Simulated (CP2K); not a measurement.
# UPBE/DZVP-MOLOPT-SR-GTH (core potential) run of [CF2]+ (SMILES F[C+]F)

What is the energy change on altering one bond length of [CF2]+ at UPBE/DZVP-MOLOPT-SR-GTH (core potential)? 

Program for the calculation: CP2K 2026.2.

3 further runs of the same task are left out: 2 that didn't finish, 1 set aside as unsound or not needed.

## (1) The molecule

The species is [CF2]+ (3 atoms), meant as a doublet with charge +1. As SMILES, `F[C+]F`. Geometry: relaxed at PBE0-D4/def2-TZVP.

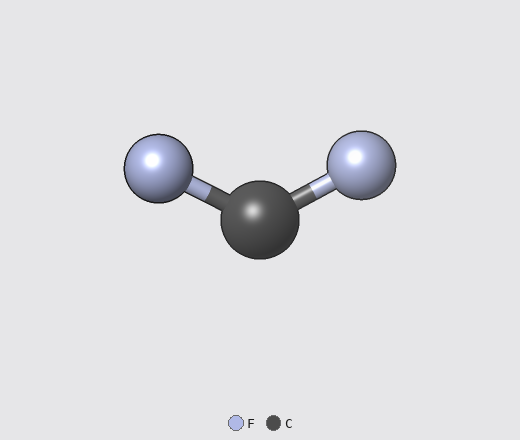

The structure, seen from a chosen angle (fluorine light blue, carbon dark grey).

## (2) A single-point energy at UPBE/DZVP-MOLOPT-SR-GTH (core potential)

qs.inp

```
&FORCE_EVAL
    METHOD QS
    &DFT
        BASIS_SET_FILE_NAME BASIS_MOLOPT
        POTENTIAL_FILE_NAME GTH_POTENTIALS
        CHARGE 1
        MULTIPLICITY 2
        UKS T
        &QS
            METHOD GPW
            EPS_DEFAULT 1.0E-10
        &END QS
        # plane-wave cutoff in Ry
        &MGRID
            CUTOFF 400
            REL_CUTOFF 50
            NGRIDS 4
        &END MGRID
        &POISSON
            PERIODIC NONE
            POISSON_SOLVER MULTIPOLE
        &END POISSON
        # self-consistent field
        &SCF
            SCF_GUESS ATOMIC
            EPS_SCF 1.0E-05
            MAX_SCF 40
            &OT
                MINIMIZER DIIS
                PRECONDITIONER FULL_ALL
            &END OT
            &OUTER_SCF
                EPS_SCF 1.0E-05
                MAX_SCF 2
            &END OUTER_SCF
        &END SCF
        &XC
            &XC_FUNCTIONAL PBE
            &END XC_FUNCTIONAL
        &END XC
        &PRINT
            &MOMENTS
                PERIODIC F
                REFERENCE COM
                MAX_MOMENT 1
            &END MOMENTS
            &MO_CUBES
                NLUMO 2
                NHOMO -1
                WRITE_CUBE F
            &END MO_CUBES
            &HIRSHFELD OFF
            &END HIRSHFELD
        &END PRINT
    &END DFT
    &SUBSYS
        &CELL
            ABC 8 8.7 7.8
            PERIODIC NONE
        &END CELL
        &COORD
            UNIT bohr
            F      0.7164141     1.8386657     0.5975125
            C      0.5210164    -0.4183098     0.2405054
            F     -1.2374494    -1.4203559    -0.8380368
        &END COORD
        &TOPOLOGY
            &CENTER_COORDINATES
            &END CENTER_COORDINATES
        &END TOPOLOGY
        &KIND F
            BASIS_SET DZVP-MOLOPT-SR-GTH-q7
            POTENTIAL GTH-PBE-q7
        &END KIND
        &KIND C
            BASIS_SET DZVP-MOLOPT-SR-GTH-q4
            POTENTIAL GTH-PBE-q4
        &END KIND
    &END SUBSYS
&END FORCE_EVAL

&GLOBAL
    PROJECT qs
    RUN_TYPE ENERGY
    PRINT_LEVEL MEDIUM
&END GLOBAL
```

Started as:

```
$ OMP_NUM_THREADS=1 cp2k.psmp -i qs.inp > qs.out 2>&1
```

Log:

```text
CP2K| version string:                                       CP2K version 2026.2
[...]
 GLOBAL| Method name                                                        CP2K
[...]
 GLOBAL| Run type                                                         ENERGY
[...]
 DFT| Spin unrestricted (spin-polarized) Kohn-Sham calculation               UKS
 DFT| Multiplicity                                                             2
[...]
 DFT| Charge                                                                   1
[...]
 FUNCTIONAL| PBE:
 QS| Method:                                                                 GPW
[...]
 QS| Density cutoff [a.u.]:                                                200.0
[...]
 QS| Relative density cutoff [a.u.]:                                        25.0
[...]
                             - Atoms:                                          3
[...]
                             - Spherical basis functions:                     39
[...]
 Number of electrons:                                                          9
[...]
     1 OT DIIS     0.15E+00    0.9     0.19261868       -51.0692944776 -5.11E+01
[...]
     3 OT DIIS     0.15E+00    1.0     0.00000233       -53.6687615255 -5.77E-08
  *** SCF run converged in     3 steps ***
[...]
  Overlap energy of the core charge distribution:               0.00000026025078
  Self energy of the core charge distribution:               -141.95987337149091
  Core Hamiltonian energy:                                     39.85345240372961
  Hartree energy:                                              59.08091191202257
  Exchange-correlation energy:                                -10.64325273002442
  Total energy:                                               -53.66876152551238
[...]
                     Mulliken Population Analysis
 #  Atom  Element  Kind  Atomic population (alpha,beta) Net charge  Spin moment
       1     F        1         3.462422     3.364412     0.173167     0.098010
       2     C        2         2.074859     1.270672     0.654469     0.804187
       3     F        1         3.462719     3.364917     0.172364     0.097803
 # Total charge and spin        9.000000     8.000000     1.000000     1.000000
[...]
  Dipole moment [Debye]
    X=  0.6552934E+00 Y= -0.5266263E+00 Z=  0.3022847E+00  Total=      0.8933761
[...]
 HOMO - LUMO gap [eV] :    7.154112
 ENERGY| Total FORCE_EVAL ( QS ) energy [hartree]            -53.668761525512380
[...]
```

Run time: 43 s. Hardware: 1 thread of Arm Neoverse V1, shared host; peak memory 0.61 GiB.

## (3) The distorted shape, same level

gas.inp

```
&GLOBAL
   PROJECT_NAME gas
   RUN_TYPE ENERGY
   PRINT_LEVEL MEDIUM
&END GLOBAL
&FORCE_EVAL
   METHOD Quickstep
   &DFT
      BASIS_SET_FILE_NAME BASIS_MOLOPT
      POTENTIAL_FILE_NAME GTH_POTENTIALS
      CHARGE 1
      MULTIPLICITY 2
      LSD T
      # Quickstep
      &QS
         METHOD GPW
         EPS_DEFAULT 1.0E-10
      &END QS
      # real-space grids
      &MGRID
         CUTOFF 400
         REL_CUTOFF 50
         NGRIDS 4
      &END MGRID
      # isolated system
      &POISSON
         PERIODIC NONE
         POISSON_SOLVER MULTIPOLE
      &END POISSON
      # self-consistent field
      &SCF
         SCF_GUESS ATOMIC
         EPS_SCF 1.0E-05
         MAX_SCF 40
         &OT
            MINIMIZER DIIS
            PRECONDITIONER FULL_ALL
         &END OT
         &OUTER_SCF
            EPS_SCF 1.0E-05
            MAX_SCF 2
         &END OUTER_SCF
      &END SCF
      &XC
         &XC_FUNCTIONAL PBE
         &END XC_FUNCTIONAL
      &END XC
      &PRINT
         &MOMENTS
            PERIODIC F
            REFERENCE COM
            MAX_MOMENT 1
         &END MOMENTS
         &MO_CUBES
            NLUMO 2
            NHOMO -1
            WRITE_CUBE F
         &END MO_CUBES
         &HIRSHFELD OFF
         &END HIRSHFELD
      &END PRINT
   &END DFT
   &SUBSYS
      # box in angstrom
      &CELL
         ABC 8.8 9.1 8.2
         PERIODIC NONE
      &END CELL
      &COORD
         F      1.123558     1.397197     0.772792
         C      1.020158     0.202857     0.583872
         F     -0.654830    -0.751620    -0.443470
      &END COORD
      &TOPOLOGY
         &CENTER_COORDINATES
         &END CENTER_COORDINATES
      &END TOPOLOGY
      &KIND F
         BASIS_SET DZVP-MOLOPT-SR-GTH-q7
         POTENTIAL GTH-PBE-q7
      &END KIND
      &KIND C
         BASIS_SET DZVP-MOLOPT-SR-GTH-q4
         POTENTIAL GTH-PBE-q4
      &END KIND
   &END SUBSYS
&END FORCE_EVAL
```

Started as:

```
$ OMP_NUM_THREADS=1 cp2k.psmp -i gas.inp -o gas.out
```

Log:

```text
CP2K| version string:                                       CP2K version 2026.2
[...]
 GLOBAL| Method name                                                        CP2K
[...]
 GLOBAL| Run type                                                         ENERGY
[...]
 DFT| Spin unrestricted (spin-polarized) Kohn-Sham calculation               UKS
 DFT| Multiplicity                                                             2
[...]
 DFT| Charge                                                                   1
[...]
 FUNCTIONAL| PBE:
 QS| Method:                                                                 GPW
[...]
 QS| Density cutoff [a.u.]:                                                200.0
[...]
 QS| Relative density cutoff [a.u.]:                                        25.0
[...]
                             - Atoms:                                          3
[...]
                             - Spherical basis functions:                     39
[...]
 Number of electrons:                                                          9
[...]
     1 OT DIIS     0.15E+00    1.1     0.16057770       -51.8391194654 -5.18E+01
[...]
    14 OT DIIS     0.15E+00    1.2     0.00000864       -53.5423865726 -7.55E-08
  *** SCF run converged in    14 steps ***
[...]
  Overlap energy of the core charge distribution:               0.00000013012086
  Self energy of the core charge distribution:               -141.95987337149091
  Core Hamiltonian energy:                                     39.05518081935805
  Hartree energy:                                              59.76463750843384
  Exchange-correlation energy:                                -10.40233165902492
  Total energy:                                               -53.54238657260309
[...]
                     Mulliken Population Analysis
 #  Atom  Element  Kind  Atomic population (alpha,beta) Net charge  Spin moment
       1     F        1         3.406047     3.402747     0.191206     0.003299
       2     C        2         1.669868     1.626781     0.703351     0.043087
       3     F        1         3.924085     2.970472     0.105443     0.953613
 # Total charge and spin        9.000000     8.000000     1.000000     1.000000
[...]
  Dipole moment [Debye]
    X=  0.2068949E+01 Y=  0.1212687E+01 Z=  0.1274549E+01  Total=      2.7158123
[...]
 HOMO - LUMO gap [eV] :    1.417334
 ENERGY| Total FORCE_EVAL ( QS ) energy [hartree]            -53.542386572603085
[...]
```

Wall time 65 s (1 thread of Arm Neoverse V1, shared host); peak memory 0.73 GiB.

## (4) Results

Level: UPBE/DZVP-MOLOPT-SR-GTH (core potential).

| quantity | value |
| --- | --- |
| first shape: total energy | -53.66876 Eh |
| first shape: HOMO energy (highest over α and β) | -17.10 eV |
| first shape: LUMO energy (lowest over α and β) | -13.75 eV |
| first shape: ⟨S²⟩ | 0.753 |
| distorted shape: total energy | -53.54239 Eh |
| distorted shape: HOMO energy (highest over α and β) | -16.94 eV |
| distorted shape: LUMO energy (lowest over α and β) | -15.52 eV |
| distorted shape: ⟨S²⟩ | 0.755 |
| energy change with the C2–F3 bond stretched from 1.214 to 2.185 Å | 3.439 eV |

**Reading.** With the C2–F3 bond stretched from 1.214 to 2.185 Å the energy rises by 3.44 eV (332 kJ/mol). The first shape isn't relaxed at this level, so the change isn't measured from a minimum.
